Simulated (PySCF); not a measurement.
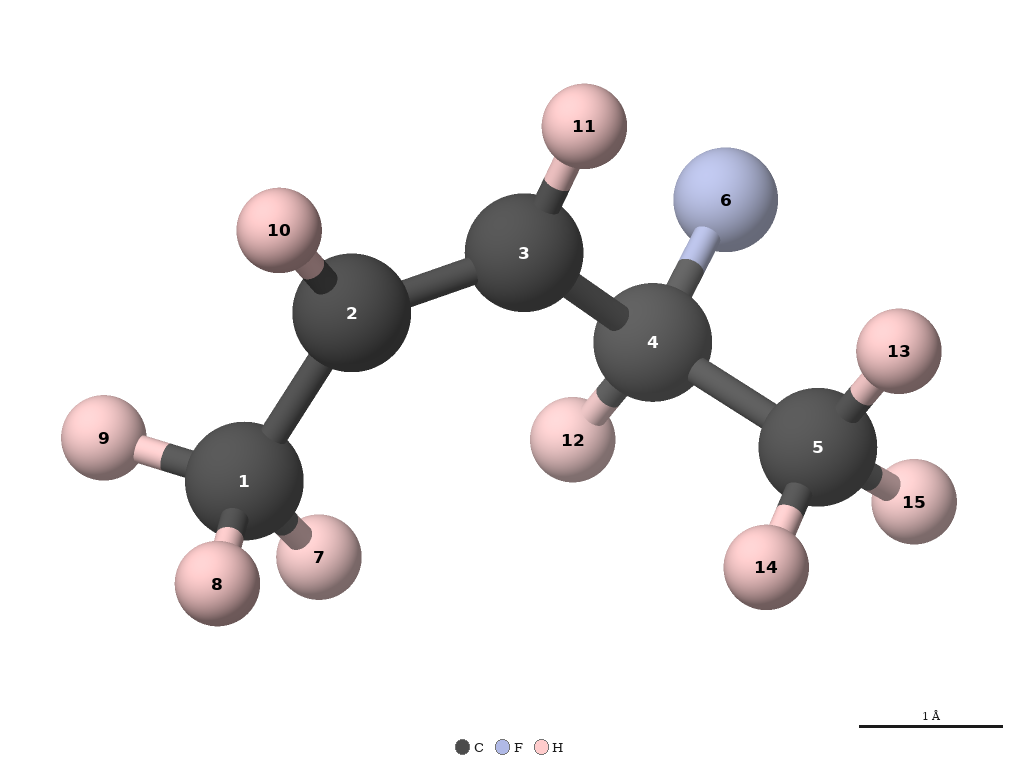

The atoms are numbered. The computed structure is the end point of a PBE0-D3(BJ)/def2-SVP optimisation. No frequency run is at hand to confirm it as a minimum.

Which atoms are bonded, and how long are the bonds?

```tsv
bond	length (Å)	order
C1–C2	1.493	single
C1–H7	1.099	single
C1–H8	1.103	single
C1–H9	1.102	single
C2–C3	1.337	double
C2–H10	1.097	single
C3–C4	1.496	single
C3–H11	1.096	single
C4–C5	1.515	single
C4–F6	1.387	single
C4–H12	1.103	single
C5–H13	1.100	single
C5–H14	1.100	single
C5–H15	1.100	single
```

Run time: the PBE0-D3(BJ)/def2-SVP geometry optimisation behind this (15 atoms in its input) needed 57 s of wall time on one thread (processor not recorded).
